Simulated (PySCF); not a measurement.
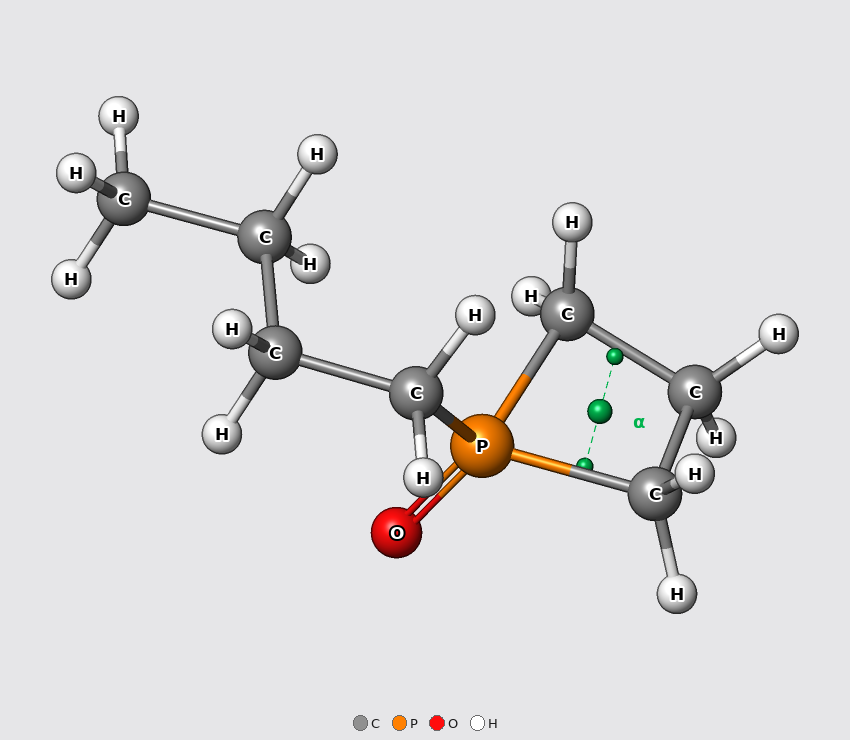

The small points mark where nucleus-independent chemical shifts (NICS) were computed: at the centre of each lettered ring and 1 Å above and below it. The computed structure is the end point of a GFN2-xTB optimisation. No frequency run is at hand to confirm it as a minimum. Method: GIAO PBE0/pcSseg-1 NMR shielding, non-relativistic, gas phase (PySCF 2.14.0).

Give NICS(0), NICS(1) and the out-of-plane component NICS(1)zz for each ring (means of the two sides).

```tsv
ring	members	NICS(0)	NICS(1)	NICS(1)zz
α	C3P	0.8	−0.7	4.2
```

Values in ppm.

The geometry is semi-empirical. Around P such bond lengths and angles can be off by a tenth of an ångström or more and by several degrees, and values that hang on the shape move with them.

The PBE0/pcSseg-1 NMR shielding run behind this (24 atoms in its input) took 2.9 min on one thread (processor not recorded).
